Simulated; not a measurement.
**What a change does: single-point calculation on CaTl**

System: CaTl (Pm-3m, 2 atoms in the cell).
Method of run A: DFT PBE, scalar-relativistic, plane waves, PAW, no spin polarisation.

Text and figures count atoms from 1; the logs count them from 0 in places.

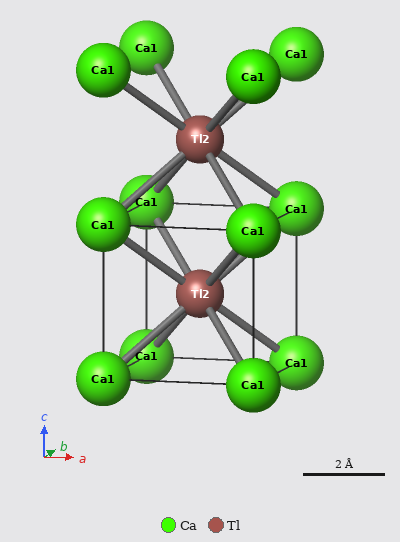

Fig. 1: The structure (ball-and-stick view of the cell of the calculation, repeated 1 × 1 × 2, seen slightly off an axis; atoms are numbered from 1 in the order of the input).

## Input, run A
```yaml
crystal:
  lattice:
    - [3.8597824875, 0.0, 0.0]
    - [0.0, 3.8597824875, 0.0]
    - [0.0, 0.0, 3.8597824875]
  atoms:
    - { symbol: Ca, position: [0.0, 0.0, 0.0] }
    - { symbol: Tl, position: [0.5, 0.5, 0.5] }
basis:
  ecutwfc: 420
  ecutrho_ratio: 4
kpoints:
  mp_grid: { grid: [10, 10, 10] }
hamiltonian:
  xc: pbe
scf:
  occupations: { method: gaussian, width: 0.05 }
output:
  forces: true
  stress: true
  eigenvalues: true
```

Command:
```bash
dft run input.yaml --threads 8 --pin off --max-ram 15360MiB --backend cpu --events-out ev --progress --plain --runs-dir out
```

Hardware: 8 threads of Arm Neoverse V2, 24 GiB of memory available, shared host.

## Output, shortened to warnings, some set-up lines, iterations and results (run A)
```
Basis set: ecut = 420 eV, 1141 PW (Γ), exchange–correlation on 54×54×54 points (8 copies of the dense FFT grid, shifted against one another)
Symmetry: 48 space group operations
k-points: 56 of 1000
Initial density: superposition of atomic densities (neutral atoms: chi_scale 0, normalization atom), corrected by the library's trained network
[...]
SCF iter   1: F=—  HF=-13261.909470 eV  |F-HF|=—  |Δ(HF+E_count)|=         —  Δρ=1.42e-3  dr2=2.68e-3  ethr=1.77e-3  ⟨swp⟩=6.3  Hψ=5177  notcnv=0
SCF iter   2: F=—  HF=-13261.909576 eV  |F-HF|=—  |Δ(HF+E_count)|=   1.06e-4  Δρ=5.55e-4  dr2=1.97e-4  ethr=1.16e-5  ⟨swp⟩=2.8  Hψ=1981  notcnv=0  defer=10
SCF iter   3: F=—  HF=-13261.909556 eV  |F-HF|=—  |Δ(HF+E_count)|=   2.06e-5  Δρ=2.32e-4  dr2=2.86e-5  ethr=8.57e-7  ⟨swp⟩=2.0  Hψ=981  notcnv=0  defer=10
SCF iter   4: F=—  HF=-13261.909542 eV  |F-HF|=—  |Δ(HF+E_count)|=   1.36e-5  Δρ=2.10e-5  dr2=2.36e-7  ethr=1.25e-7  ⟨swp⟩=2.0  Hψ=1005  notcnv=0  defer=10
SCF iter   5: F=-13261.909542 eV  HF=-13261.909542 eV  |F-HF|=1.51e-8  |Δ(HF+E_count)|=   6.13e-8  Δρ=7.71e-6  dr2=3.13e-8  ethr=1.03e-9  ⟨swp⟩=2.1  Hψ=1317  notcnv=0  …
SCF iter   6: F=-13261.909542 eV  HF=-13261.909542 eV  |F-HF|=1.18e-10  |Δ(HF+E_count)|=   1.95e-8  Δρ=1.05e-6  dr2=5.55e-10  ethr=1.36e-10  ⟨swp⟩=3.4  Hψ=3269  notcnv=0
SCF 1 converged in 6 iterations: F = -13261.909542 eV  dr2 = 5.55e-10
SCF converged after 6 iterations
Free energy (F): -13261.909542 eV
Harris-Foulkes:  -13261.909542 eV  (|F-HF|=1.18e-10)
Internal energy: -13261.909125 eV  (E = F + TS)
E sigma→0 (E₀):  -13261.909334 eV
Entropy (-TS):   -0.000417 eV (-0.209 meV/atom)
Fermi energy:    9.216287 eV
--- Per-component energies (eV) ---
  E_band       = -137.608364
  E_kinetic    = 612.651606
  E_local      = -1623.291963  (includes V_loc(G=0)·N_el)
  E_nonlocal   = 379.976376
  E_hartree    = 572.779216
  E_xc         = -367.928018
  E_vxc        = -313.565025  (∫ρ·V_xc dr)
  E_paw        = -11023.473594  (= ΣΔE_a)
  E_vpaw       = -338.937883  (= ΣTr[D̂ρ^β])
  E_aug_tail   = 0.000027  (compensation charges beyond the density's cutoff)
  E_ewald      = -1812.622775
  E_smearing   = -0.000417  (= −TS)
  E_closure    = 0.000000  (closes the sum)
  Σ components = -13261.909542   (vs F -13261.909542, Δ=0.00e0)
--- Forces (eV/Å), atoms counted from 1 ---
  atom   1  Ca    -0.00000000     0.00000000    -0.00000000
  atom   2  Tl     0.00000000     0.00000000     0.00000000
  max |Σ_I F_I| component: 7.98e-29 eV/Å
--- Stress (GPa, compression-positive) ---
        1.121660       0.000000       0.000000
       -0.000000       1.121660       0.000000
        0.000000      -0.000000       1.121660
  P = ⅓ Tr σ = 1.1217 GPa (11.217 kbar)
```

For run B the input was changed thus:
```diff
-    - [3.8597824875, 0.0, 0.0]
-    - [0.0, 3.8597824875, 0.0]
-    - [0.0, 0.0, 3.8597824875]
+    - [3.9029085749, 0.0, 0.0]
+    - [0.0, 3.9029085749, 0.0]
+    - [0.0, 0.0, 3.9029085749]
```

Predict how the results change.

With the same functional and potentials, run B lies 3.3 meV per atom lower. The pressure goes from 1.12 to −0.01 GPa. The volume per atom goes from 28.75 to 29.73 Å³. The cell is scaled evenly with the atoms at fixed fractional positions, so −ΔP/Δ ln V estimates the bulk modulus midway between the two volumes: about 34 GPa. The number of SCF iterations is the same. The plane waves at Γ go from 1141 to 1189.

## Output, shortened to warnings, some set-up lines, iterations and results (run B)
```
Basis set: ecut = 420 eV, 1189 PW (Γ), exchange–correlation on 54×54×54 points (8 copies of the dense FFT grid, shifted against one another)
Symmetry: 48 space group operations
k-points: 56 of 1000
Initial density: superposition of atomic densities (neutral atoms: chi_scale 0, normalization atom), corrected by the library's trained network
[...]
SCF iter   1: F=—  HF=-13261.916304 eV  |F-HF|=—  |Δ(HF+E_count)|=         —  Δρ=1.51e-3  dr2=3.18e-3  ethr=1.77e-3  ⟨swp⟩=6.3  Hψ=5204  notcnv=0
SCF iter   2: F=—  HF=-13261.916167 eV  |F-HF|=—  |Δ(HF+E_count)|=   1.37e-4  Δρ=5.67e-4  dr2=2.04e-4  ethr=1.38e-5  ⟨swp⟩=2.8  Hψ=2009  notcnv=0  defer=15
SCF iter   3: F=—  HF=-13261.916148 eV  |F-HF|=—  |Δ(HF+E_count)|=   1.88e-5  Δρ=2.46e-4  dr2=3.27e-5  ethr=8.87e-7  ⟨swp⟩=2.0  Hψ=976  notcnv=0  defer=15
SCF iter   4: F=—  HF=-13261.916130 eV  |F-HF|=—  |Δ(HF+E_count)|=   1.87e-5  Δρ=2.27e-5  dr2=3.01e-7  ethr=1.42e-7  ⟨swp⟩=2.0  Hψ=1006  notcnv=0  defer=15
SCF iter   5: F=-13261.916130 eV  HF=-13261.916130 eV  |F-HF|=1.34e-8  |Δ(HF+E_count)|=   1.10e-7  Δρ=7.92e-6  dr2=4.10e-8  ethr=1.31e-9  ⟨swp⟩=2.2  Hψ=1330  notcnv=0  …
SCF iter   6: F=-13261.916130 eV  HF=-13261.916130 eV  |F-HF|=3.64e-11  |Δ(HF+E_count)|=   1.98e-8  Δρ=1.11e-6  dr2=6.44e-10  ethr=1.78e-10  ⟨swp⟩=3.5  Hψ=3270  notcnv=0
SCF 1 converged in 6 iterations: F = -13261.916130 eV  dr2 = 6.44e-10
SCF converged after 6 iterations
Free energy (F): -13261.916130 eV
Harris-Foulkes:  -13261.916130 eV  (|F-HF|=3.64e-11)
Internal energy: -13261.916022 eV  (E = F + TS)
E sigma→0 (E₀):  -13261.916076 eV
Entropy (-TS):   -0.000108 eV (-0.054 meV/atom)
Fermi energy:    8.806133 eV
--- Per-component energies (eV) ---
  E_band       = -146.551490
  E_kinetic    = 611.868200
  E_local      = -1653.849419  (includes V_loc(G=0)·N_el)
  E_nonlocal   = 379.942841
  E_hartree    = 583.725193
  E_xc         = -367.580810
  E_vxc        = -313.083003  (∫ρ·V_xc dr)
  E_paw        = -11023.428273  (= ΣΔE_a)
  E_vpaw       = -338.880487  (= ΣTr[D̂ρ^β])
  E_aug_tail   = 0.000028  (compensation charges beyond the density's cutoff)
  E_ewald      = -1792.593782
  E_smearing   = -0.000108  (= −TS)
  E_closure    = 0.000000  (closes the sum)
  Σ components = -13261.916130   (vs F -13261.916130, Δ=0.00e0)
--- Forces (eV/Å), atoms counted from 1 ---
  atom   1  Ca    -0.00000000    -0.00000000     0.00000000
  atom   2  Tl     0.00000000     0.00000000    -0.00000000
  max |Σ_I F_I| component: 4.17e-30 eV/Å
--- Stress (GPa, compression-positive) ---
       -0.007732       0.000000       0.000000
        0.000000      -0.007732       0.000000
        0.000000       0.000000      -0.007732
  P = ⅓ Tr σ = -0.0077 GPa (-0.077 kbar)
```

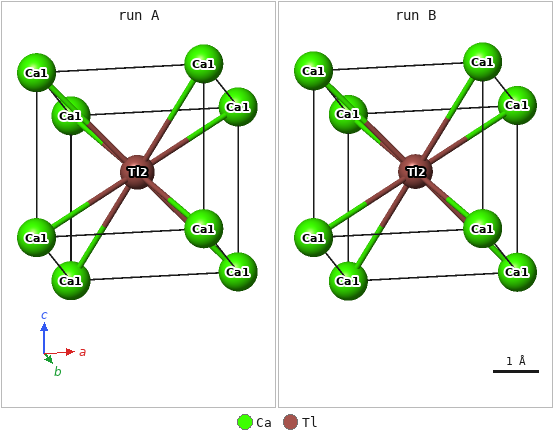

Fig. 2: The two input geometries at one scale (ball-and-stick view of the cell of the calculation, seen at an oblique angle). No atom moves by more than 0.005 Å relative to the cell. Cell: a = b = c 3.860 → 3.903 Å (+1.1 %). Volume +3.4 %. Among the contacts that change: Ca1–Tl2 3.343 → 3.380 Å.

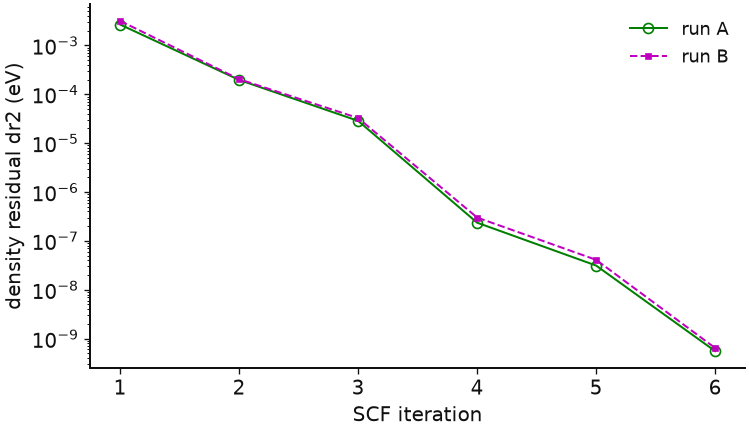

Fig. 3: Convergence of the two runs: density residual dr2 against the SCF iteration. Run A takes 6 iterations in all, and run B takes 6.

## The two runs side by side

| quantity | run A | run B |
| --- | --- | --- |
| outcome | converged | converged |
| free energy per atom (eV) | −6630.9548 | −6630.9581 |
| gap on the mesh (eV) | 0.00 | 0.00 |
| pressure (GPa) | 1.12 | −0.01 |
| volume per atom (Å³) | 28.75 | 29.73 |
| largest force (eV/Å) | 0.000 | 0.000 |
| SCF iterations | 6 | 6 |
| irreducible k-points | 56 | 56 |
| plane waves at Γ | 1141 | 1189 |

For both runs: Spin–orbit coupling is left out, which matters for Tl.

Run times: of two timed runs behind this (PBE single point; inputs of 2 atoms), the shorter needed 0.42 s of wall time and the longer 0.45 s, on 8 threads of Arm Neoverse V2. The machines were shared, so the times are rough. The program was a development build.
